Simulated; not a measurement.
# interstitial Li in Si: molecular dynamics, part 2 of 3

The plan is to see whether the interstitial stays in its void or moves on. The start is relaxed first. Runs: 210 steps of 1.5 fs under a Langevin thermostat at 900 K; 300 steps of 1 fs at constant energy, with velocities drawn for 1260 K. The host cell (diamond) has 16 atoms, cell charge +1; the extra atom is the last.

DFT PBE+D3(BJ), plane waves, PAW, scalar-relativistic, no spin polarisation.

### 6 The trajectory

The trajectory, every 16 steps (energies from step 0); msd is the mean square displacement from the start, the centre of mass held:

| time (fs) | T (K) | potential energy change (meV/atom) | msd Li (Å²) | msd Si (Å²) |
| --- | --- | --- | --- | --- |
| 0.0 | 847 | 0.0 | 0.000 | 0.000 |
| 24.0 | 557 | 50.5 | 0.019 | 0.015 |
| 48.0 | 998 | 100.1 | 0.030 | 0.038 |
| 72.0 | 885 | 123.1 | 0.079 | 0.061 |
| 96.0 | 815 | 133.6 | 0.110 | 0.068 |
| 120.0 | 938 | 169.3 | 0.138 | 0.086 |
| 144.0 | 1449 | 131.6 | 0.162 | 0.085 |
| 168.0 | 635 | 123.3 | 0.272 | 0.073 |
| 192.0 | 680 | 107.7 | 0.229 | 0.079 |
| 216.0 | 845 | 115.0 | 0.018 | 0.085 |
| 240.0 | 1058 | 121.1 | 0.083 | 0.073 |
| 264.0 | 710 | 100.6 | 0.162 | 0.070 |
| 288.0 | 799 | 100.7 | 0.224 | 0.052 |
| 312.0 | 761 | 105.9 | 0.224 | 0.077 |
| 315.0 | 984 | 99.6 | 0.249 | 0.077 |

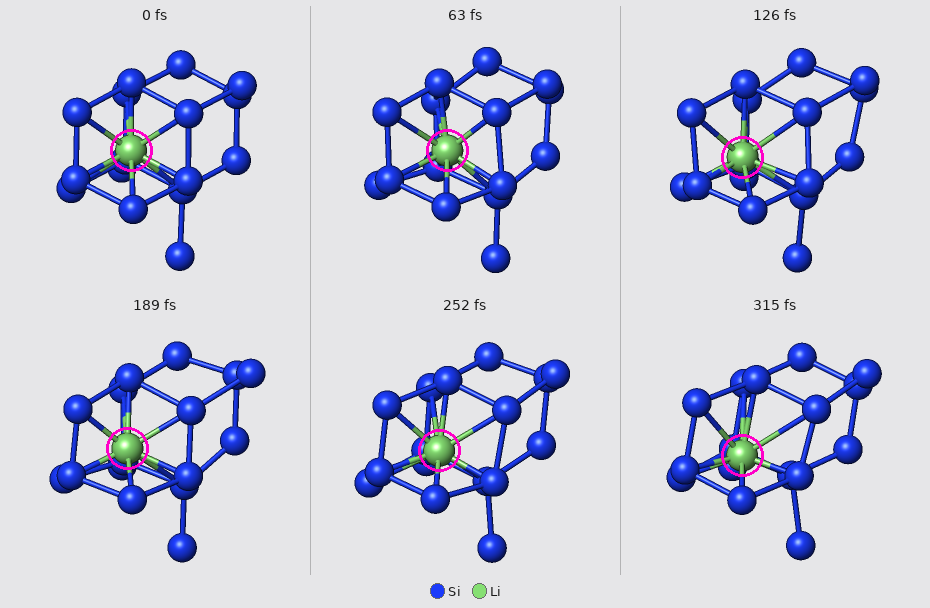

The system at six times, viewed from a free direction. Each atom of the cell is drawn once, at one copy chosen for all pictures, so bonds across the cell's faces may be missing. Atoms are followed across the cell's faces. Sticks are the contacts of the first frame, kept unless stretched by 40 %.

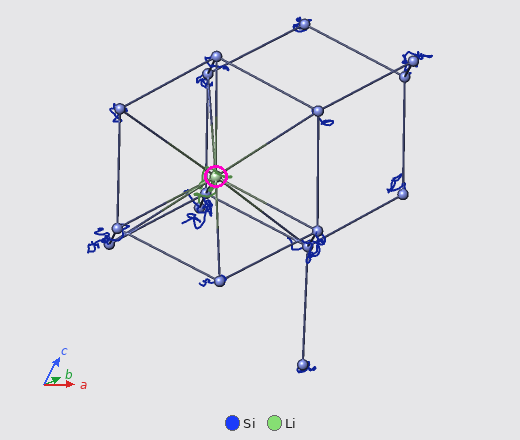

The track of every atom over the whole run, drawn from its starting place (pale balls).

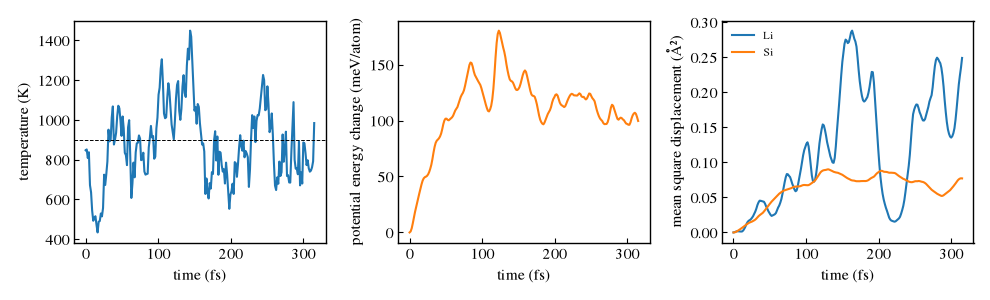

Traces against time; each panel has its own scale. The dashed line is the set temperature.

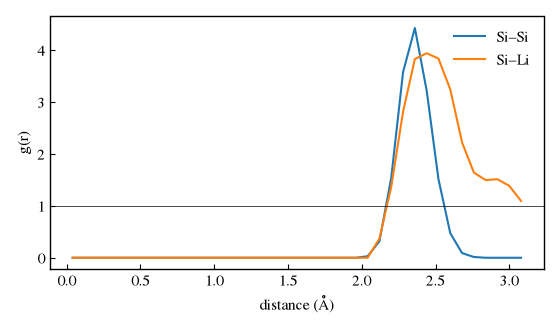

Pair distribution functions over the second half of the run, in bins of 0.08 Å, lightly smoothed, out to 3.1 Å.

First peaks of g(r) (not always the tallest), and, where a minimum follows, the mean number of second-named atoms round a first-named one up to the next minimum:

```
 pair  peak (Å)  height  minimum (Å)  neighbours
Si–Si      2.36     4.4         2.84         4.0
Si–Li      2.44     3.9            -           -
```

### 7 Positions and forces

Positions (Å) and forces (eV/Å):

```xyz
17
Lattice="0.000 5.430 5.430 5.430 0.000 5.430 5.430 5.430 0.000" Properties=species:S:1:pos:R:3:forces:R:3 pbc="T T T" time_fs=52.5 T=957 dE=1.7093
Si    0.033    0.091    0.329   -1.341   -0.451   -1.615
Si    1.471    1.521    1.241    0.621   -0.829    1.682
Si    2.987    2.677    0.132    1.536    0.980   -0.780
Si    4.172    4.145    1.662    0.245   -1.483   -0.510
Si    2.716    0.164    2.803   -0.621   -0.849    0.394
Si    3.929    1.397    4.345    1.435    0.436   -0.430
Si    5.611    2.665    2.842   -1.284   -0.455    0.132
Si    7.008    3.846    4.177    0.004    2.017   -0.025
Si    0.143    2.678    2.674   -1.288    0.620    0.992
Si    1.219    4.055    4.271   -0.418    0.388   -0.614
Si    2.661    5.313    2.870    0.299    1.413    0.572
Si    4.238    6.721    4.103   -0.344   -0.292   -0.162
Si    2.697    2.976    5.442    1.257   -1.190    2.616
Si    4.165    4.247    6.983   -0.715   -1.133   -1.339
Si    5.590    5.361    5.474   -0.053   -0.592   -0.676
Si    6.867    6.728    6.789    1.099    1.234   -0.256
Li    5.538    5.595    8.388   -0.431    0.186    0.018
17
Lattice="0.000 5.430 5.430 5.430 0.000 5.430 5.430 5.430 0.000" Properties=species:S:1:pos:R:3:forces:R:3 pbc="T T T" time_fs=105.0 T=1305 dE=1.9455
Si   -0.258   -0.031    0.163    1.907    0.335   -0.052
Si    1.495    1.275    1.198   -0.442    0.536    1.087
Si    3.113    2.739    0.183   -0.749   -0.082    1.136
Si    4.484    3.910    1.718   -2.688    1.020    0.125
Si    2.787    0.028    2.849   -0.542    1.053   -0.469
Si    4.114    1.442    4.184   -1.007    0.664    0.392
Si    5.748    2.595    2.983    1.513   -0.595    0.288
Si    7.142    4.050    4.331   -0.476   -0.679   -0.602
Si    0.016    2.761    2.591    1.040   -1.588    0.844
Si    1.167    3.965    4.340   -0.190    1.065   -1.591
Si    2.817    5.318    3.019    0.630   -0.505    0.069
Si    4.266    6.835    4.238    0.298   -0.777   -1.696
Si    2.683    2.884    5.549    0.772   -1.908    0.374
Si    4.069    4.178    6.877   -0.449   -0.635   -1.000
Si    5.594    5.323    5.463   -0.365    0.638    0.057
Si    7.021    6.586    6.849    1.232    1.796   -0.298
Li    5.623    5.427    7.978   -0.482   -0.337    1.336
17
Lattice="0.000 5.430 5.430 5.430 0.000 5.430 5.430 5.430 0.000" Properties=species:S:1:pos:R:3:forces:R:3 pbc="T T T" time_fs=157.5 T=983 dE=2.4375
Si    0.097   -0.151    0.364   -0.830    0.962   -0.303
Si    1.696    1.301    1.189   -1.243    0.609    1.450
Si    3.137    2.745    0.144    0.360    0.100   -0.518
Si    4.489    3.794    1.829   -0.424   -0.245   -1.134
Si    2.781    0.010    2.790    0.297   -0.070   -0.155
Si    4.017    1.307    4.449    2.983   -2.482   -2.066
Si    5.789    2.433    3.146   -0.219    0.281    0.456
Si    7.080    4.086    4.262   -0.268   -0.788    0.664
Si   -0.021    2.562    2.633    2.400    0.354    0.109
Si    1.322    4.011    4.400    0.943   -1.464   -1.960
Si    3.037    5.077    2.993   -1.885    1.314    0.524
Si    4.372    6.677    4.139   -1.291   -0.133    0.446
Si    2.739    2.496    5.633   -3.553    1.276    0.091
Si    4.013    3.839    6.767    0.737    1.709    1.427
Si    5.486    5.269    5.581    0.717   -0.234   -0.676
Si    6.934    6.528    6.979    1.571   -0.430    0.486
Li    5.272    5.478    8.005   -0.296   -0.758    1.157
17
Lattice="0.000 5.430 5.430 5.430 0.000 5.430 5.430 5.430 0.000" Properties=species:S:1:pos:R:3:forces:R:3 pbc="T T T" time_fs=210.0 T=780 dE=1.9289
Si    0.163   -0.135    0.258    0.304   -0.130    0.709
Si    1.754    1.433    1.239    0.107   -1.124   -0.310
Si    3.125    2.859   -0.111   -0.536   -0.471    0.372
Si    4.238    3.907    1.615    0.821   -0.132    1.153
Si    2.796   -0.104    2.758    0.830    0.415   -0.324
Si    4.047    1.069    4.527   -0.072    1.097   -1.653
Si    5.604    2.510    3.177   -0.299    0.802   -0.295
Si    6.991    4.330    4.374   -0.355   -2.273   -1.066
Si    0.184    2.348    2.618   -0.283    0.314    0.777
Si    1.209    3.788    4.210    0.688    0.518   -0.299
Si    2.755    5.253    2.981    0.305   -1.815   -0.311
Si    4.224    6.582    4.088    0.235    0.632    0.599
Si    2.623    2.614    5.574   -0.257   -1.511   -0.189
Si    4.096    3.645    6.883    0.335    2.063    0.438
Si    5.420    5.296    5.646   -0.270    0.295    0.859
Si    6.965    6.576    7.063   -0.975    1.659   -0.812
Li    5.436    5.389    8.233   -0.580   -0.340    0.352
17
Lattice="0.000 5.430 5.430 5.430 0.000 5.430 5.430 5.430 0.000" Properties=species:S:1:pos:R:3:forces:R:3 pbc="T T T" time_fs=262.5 T=647 dE=1.7305
Si    0.217   -0.368    0.085    0.523    0.978   -0.038
Si    1.660    1.154    1.326   -0.807    0.680   -1.317
Si    3.096    2.723    0.090   -0.371   -1.007    0.525
Si    4.344    3.944    1.636    0.305   -0.834    0.205
Si    2.827   -0.250    2.624    0.370   -0.299    1.609
Si    4.081    1.087    4.364   -0.267   -0.102    0.042
Si    5.562    2.590    3.288   -0.353    0.533   -0.859
Si    7.061    4.093    4.368    0.138   -0.535   -0.619
Si    0.076    2.294    2.662    1.478   -0.429    1.205
Si    1.585    3.785    3.955   -2.149   -0.725    0.511
Si    2.740    5.196    2.716    1.805    1.894    0.383
Si    4.265    6.559    4.267   -0.327   -0.770   -0.279
Si    2.710    2.598    5.495    0.262   -1.093    0.908
Si    4.252    3.660    6.853   -0.608    1.399   -1.047
Si    5.735    5.319    5.790   -1.782   -0.323   -1.231
Si    6.813    6.795    7.112    0.917    0.823    0.017
Li    5.224    5.235    8.321    0.866   -0.194   -0.015
17
Lattice="0.000 5.430 5.430 5.430 0.000 5.430 5.430 5.430 0.000" Properties=species:S:1:pos:R:3:forces:R:3 pbc="T T T" time_fs=315.0 T=984 dE=1.6934
Si    0.449   -0.387   -0.023   -1.753   -0.150    1.293
Si    1.609    1.074    1.327    0.405   -0.566   -0.004
Si    3.015    2.535    0.301    0.386    1.355    0.441
Si    4.457    3.865    1.678    0.572   -0.221   -0.427
Si    2.877   -0.366    2.644    0.531    0.153    0.829
Si    4.233    0.932    4.233   -0.373    0.878    0.508
Si    5.699    2.608    3.349   -0.540   -0.274   -1.221
Si    7.179    4.037    4.458   -0.055   -0.406   -0.565
Si    0.352    2.309    2.734   -2.610    0.179    0.049
Si    1.631    3.677    3.985    2.359   -1.054    1.846
Si    3.019    5.209    2.927   -0.122    0.593   -0.330
Si    4.217    6.685    4.330    1.424   -0.868   -1.173
Si    2.812    2.224    5.616    0.279    0.833   -0.851
Si    4.268    3.714    6.709    0.355   -0.567    0.061
Si    5.666    5.319    5.619   -0.407    0.542    0.902
Si    6.933    6.693    7.235   -0.338   -0.801   -0.090
Li    5.407    4.822    8.492   -0.113    0.372   -1.268
```

On run 1: Against a set 900 K the second half averages 829 K with a spread of 144 K (in equilibrium 17 atoms would scatter by about 178 K, over a far longer run). No atom gets farther than 0.54 Å from its start, with the drift of the whole removed, against a typical distance of 2.3 Å between sites at the start. The interstitial Li17 strays up to 0.54 Å from where this run began and ends 0.51 Å from it (the host's drift taken out), so it has kept its site.

### 8 Run 2

300 steps of 1 fs at constant energy, with velocities drawn for 1260 K, starting from the last frame of an earlier run, with new velocities.

Contents of input.yaml:

```yaml
accuracy: low
crystal:
  lattice:
    - [0.0, 5.43, 5.43]
    - [5.43, 0.0, 5.43]
    - [5.43, 5.43, 0.0]
  atoms:
    - { symbol: Si, position: [-0.0790287, 0.07487452, 0.00785773] }
    - { symbol: Si, position: [0.07289615, 0.17148871, 0.124863] }
    - { symbol: Si, position: [-0.01652742, 0.07199318, 0.48327757] }
    - { symbol: Si, position: [0.09990008, 0.20905477, 0.61185023] }
    - { symbol: Si, position: [-0.05513228, 0.5420163, -0.01219848] }
    - { symbol: Si, position: [0.08577815, 0.69370346, 0.08587215] }
    - { symbol: Si, position: [0.02384955, 0.59299187, 0.45649565] }
    - { symbol: Si, position: [0.12111874, 0.69982253, 0.62234896] }
    - { symbol: Si, position: [0.43194498, 0.07147489, -0.00668539] }
    - { symbol: Si, position: [0.55533199, 0.17859339, 0.12175615] }
    - { symbol: Si, position: [0.47108447, 0.06787834, 0.48817317] }
    - { symbol: Si, position: [0.62585638, 0.17146619, 0.60522009] }
    - { symbol: Si, position: [0.46308607, 0.57119183, -0.05341686] }
    - { symbol: Si, position: [0.56671149, 0.66879147, 0.11726911] }
    - { symbol: Si, position: [0.48542584, 0.54945053, 0.49403135] }
    - { symbol: Si, position: [0.64408266, 0.68825669, 0.5886075] }
    - { symbol: Li, position: [0.72807753, 0.83573789, 0.1599473] }
total_charge: 1
basis:
  ecutwfc: 420.0
kpoints:
  mp_grid: { grid: [2, 2, 2] }
hamiltonian:
  xc: pbe
  dispersion: d3bj
  pseudopotentials: { kind: paw, paw: { folder: soft_1 } }
scf:
  occupations: { method: fermi_dirac, width: 0.05 }
  lower_state_search: "off"
md:
  timestep: 1
  n_steps: 300
  ensemble: nve
  temperature: 1260.0
  initial_velocities: maxwell_boltzmann
  seed: 898668
```

Run with:

```sh
$ dft run input.yaml --threads 1 --pin off --max-ram 3072MiB --backend cpu --events-out ev --progress --plain --runs-dir out
```

The program printed, shortened:

```text
Warning: md: disabling space-group detection — thermal motion breaks the input geometry's symmetry, so no spatial operation reduces the k-mesh or symmetrises the density; time reversal is kept, so that k and −k are solved as one point where they differ and the mesh holds both, and exact [...]
Warning: RAYON_NUM_THREADS=1 ignored (pool sized by the plan → 1); use --threads N
[...]
Pseudopotentials: kind: paw
Pseudopotential: Si, paw, valence charge 4, recommended cutoff 420 eV (normal), <dir>
Pseudopotential: Li, paw, valence charge 3, recommended cutoff 420 eV (normal), <dir>
Functional definition: PBE
[...]
md step    14: t =    14.00 fs  T =   978.2 K  F+E_penalty+E_count = -10386.06464758 eV  E_kin = 2.022978 eV  conserved = -10384.04166985 eV  (3 SCF iters)
[...]
md step    21: t =    21.00 fs  T =  1015.9 K  F+E_penalty+E_count = -10386.14338608 eV  E_kin = 2.100999 eV  conserved = -10384.04238718 eV  (3 SCF iters)
[...]
md step    26: t =    26.00 fs  T =  1027.9 K  F+E_penalty+E_count = -10386.16818895 eV  E_kin = 2.125887 eV  conserved = -10384.04230245 eV  (3 SCF iters)
md step    27: t =    27.00 fs  T =  1026.3 K  F+E_penalty+E_count = -10386.16483053 eV  E_kin = 2.122609 eV  conserved = -10384.04222157 eV  (3 SCF iters)
```

### 9 The log goes on: dynamics from the last frame of the run before

The log, continued, shortened:

```text
md step    28: t =    28.00 fs  T =  1024.4 K  F+E_penalty+E_count = -10386.16078062 eV  E_kin = 2.118646 eV  conserved = -10384.04213486 eV  (2 SCF iters)
[...]
md step    42: t =    42.00 fs  T =  1099.4 K  F+E_penalty+E_count = -10386.31616442 eV  E_kin = 2.273697 eV  conserved = -10384.04246776 eV  (3 SCF iters)
[...]
  atom   5  Si    -1.03982024    -0.40781992    -1.72724489
  atom   6  Si     1.37275513     0.55969391     1.35475014
  atom   7  Si     0.71641338     0.35245751     1.80317478
  atom   8  Si     0.00090893    -1.19870729    -0.04653099
[...]
--- Band table (eV; the first three rows and the last of 8) ---
[...]
--- MD trajectory: 300 steps, t = 0.0 → 300.0 fs ---
  final state: T = 907.6 K   F+E_penalty+E_count = -10385.91909424 eV   E_kin = 1.877157 eV
  conserved energy: peak-to-peak 2.211e-3 eV (1.300e-4 eV/atom) over 300.0 fs
```

It took 16 min on 1 thread of Arm Neoverse V2, shared host; peak memory 0.65 GiB.

### 10 The trajectory

One step in 12; energies are changes from step 0; msd is the mean square displacement from the start, the centre of mass held:

| time (fs) | T (K) | potential energy change (meV/atom) | total energy change (meV/atom) | msd Li (Å²) | msd Si (Å²) |
| --- | --- | --- | --- | --- | --- |
| 0.0 | 1260 | 0.0 | 0.00 | 0.000 | 0.000 |
| 12.0 | 993 | 32.6 | 0.10 | 0.041 | 0.013 |
| 24.0 | 1028 | 28.3 | 0.05 | 0.074 | 0.041 |
| 36.0 | 1051 | 25.5 | 0.07 | 0.154 | 0.071 |
| 48.0 | 1065 | 23.8 | 0.04 | 0.340 | 0.094 |
| 60.0 | 742 | 63.2 | 0.10 | 0.378 | 0.115 |
| 72.0 | 948 | 38.0 | 0.05 | 0.256 | 0.127 |
| 84.0 | 1115 | 17.7 | 0.02 | 0.163 | 0.140 |
| 96.0 | 880 | 46.4 | 0.10 | 0.218 | 0.158 |
| 108.0 | 1193 | 8.1 | 0.02 | 0.299 | 0.169 |
| 120.0 | 1145 | 14.0 | 0.04 | 0.264 | 0.180 |
| 132.0 | 934 | 39.8 | 0.09 | 0.195 | 0.191 |
| 144.0 | 1186 | 9.0 | 0.03 | 0.175 | 0.200 |
| 156.0 | 1089 | 20.8 | 0.05 | 0.181 | 0.213 |
| 168.0 | 846 | 50.4 | 0.09 | 0.233 | 0.226 |
| 180.0 | 1005 | 31.1 | 0.04 | 0.307 | 0.227 |
| 192.0 | 897 | 44.2 | 0.06 | 0.389 | 0.223 |
| 204.0 | 906 | 43.1 | 0.08 | 0.536 | 0.215 |
| 216.0 | 1177 | 10.1 | 0.03 | 0.670 | 0.205 |
| 228.0 | 1007 | 30.8 | 0.05 | 0.444 | 0.200 |
| 240.0 | 921 | 41.4 | 0.09 | 0.156 | 0.191 |
| 252.0 | 1135 | 15.2 | 0.02 | 0.058 | 0.175 |
| 264.0 | 877 | 46.7 | 0.08 | 0.105 | 0.164 |
| 276.0 | 920 | 41.5 | 0.08 | 0.350 | 0.152 |
| 288.0 | 1151 | 13.2 | 0.01 | 0.799 | 0.136 |
| 300.0 | 908 | 42.9 | 0.07 | 0.925 | 0.124 |

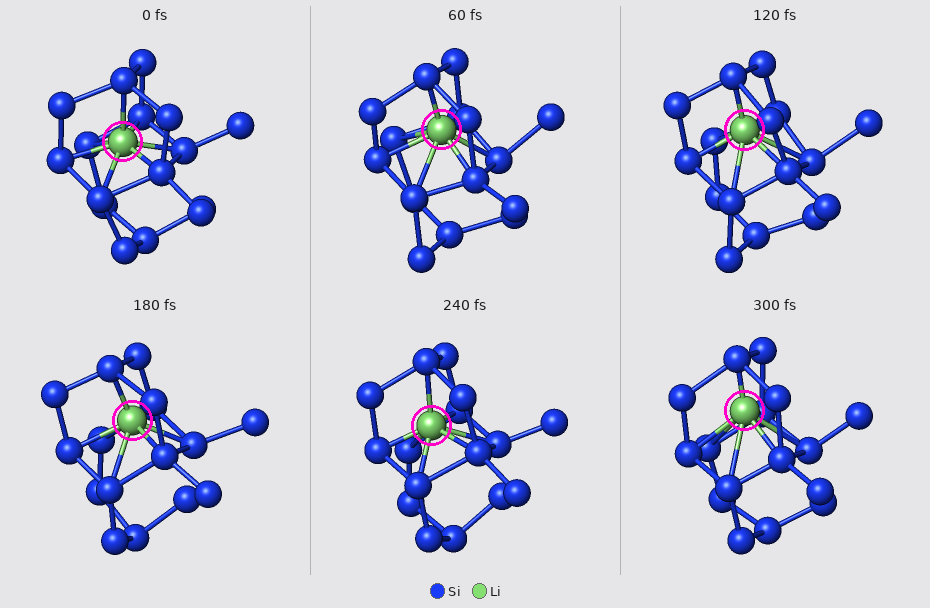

Six frames of the run, seen from a free direction. Each atom of the cell is drawn once, at one copy chosen for all pictures, so bonds across the cell's faces may be missing. Atoms are followed across the cell's faces. Sticks are the contacts of the first frame, kept unless stretched by 40 %.

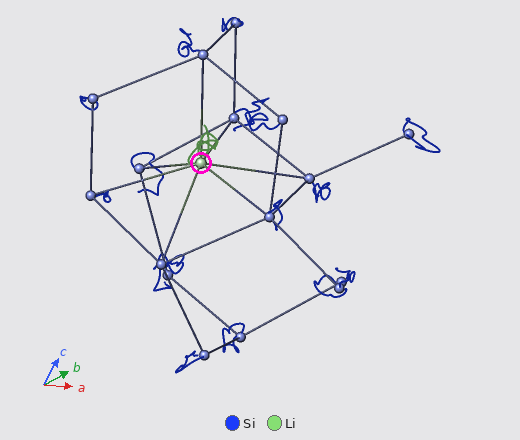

The track of every atom over the whole run, drawn from its starting place (pale balls).

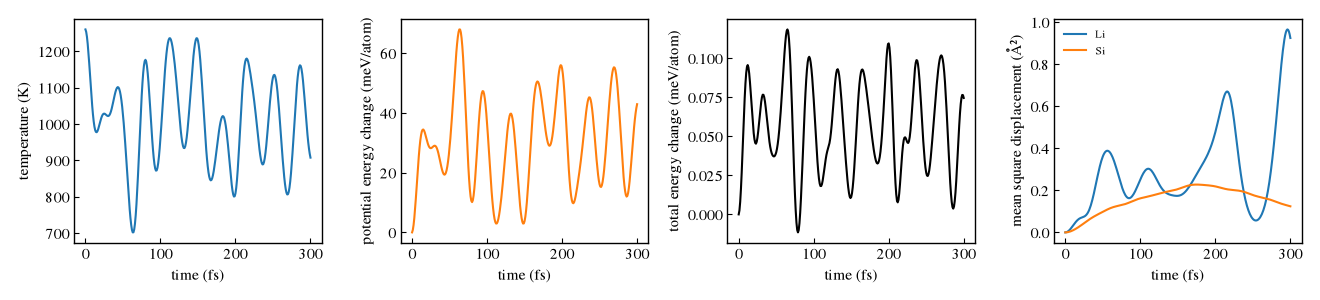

Time series of the run, each on its own scale.

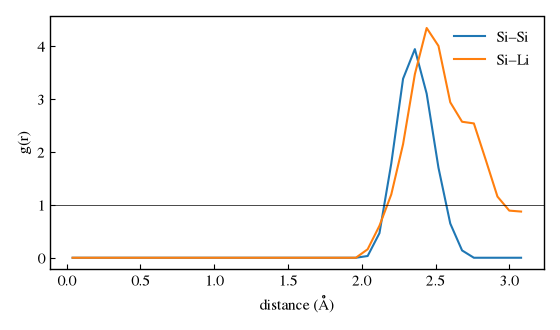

Pair distribution functions over the second half of the run, in bins of 0.08 Å, lightly smoothed, out to 3.1 Å.

First peaks of g(r) (not always the tallest), and, where a minimum follows, the mean number of second-named atoms round a first-named one up to the next minimum:

| pair | peak (Å) | height | minimum (Å) | neighbours |
| --- | --- | --- | --- | --- |
| Si–Si | 2.36 | 3.9 | 2.76 | 4.0 |
| Si–Li | 2.44 | 4.3 | - | - |

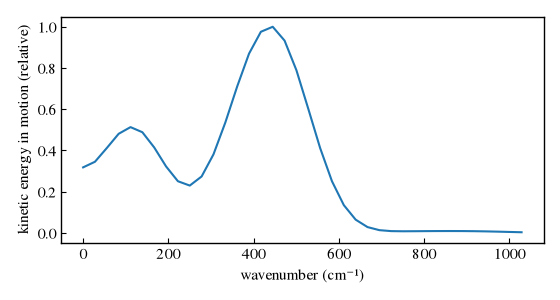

Power spectrum of the mass-weighted velocities; a run of 300 fs resolves no finer than about 220 cm⁻¹.

Maxima of the velocity power spectrum (cm⁻¹, relative height; resolution about 220 cm⁻¹): 110 (51), 440 (100).

(Part 2 of 3 ends here.)
